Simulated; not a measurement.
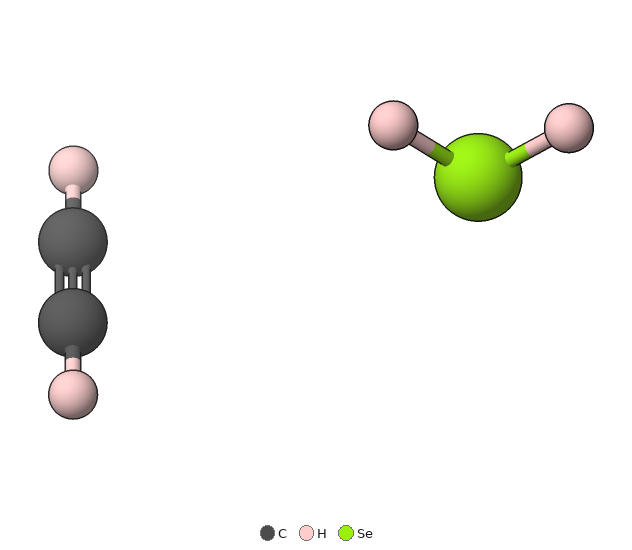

Source: calculation with the program.

Ball-and-stick drawing of a structure. Multiple sticks mark multiple bonds (one Kekulé form).

Geometry: a pair of rigid molecules at a changed separation.

Describe the molecule.

The species is C2H4Se. As SMILES it reads `C#C.[SeH2]`. Judged by distances it falls into 2 fragments: C2H2, H2Se. It has no ring. Among its groups: alkyne. Coordination: 2 C linear; 1 Se bent.

Time and hardware: the PBE-D4/def2-TZVPPD run behind this (7 atoms in its input) took 0.95 s of wall time on 4 threads of Arm Neoverse V2. The host was shared, and the program was a development build.
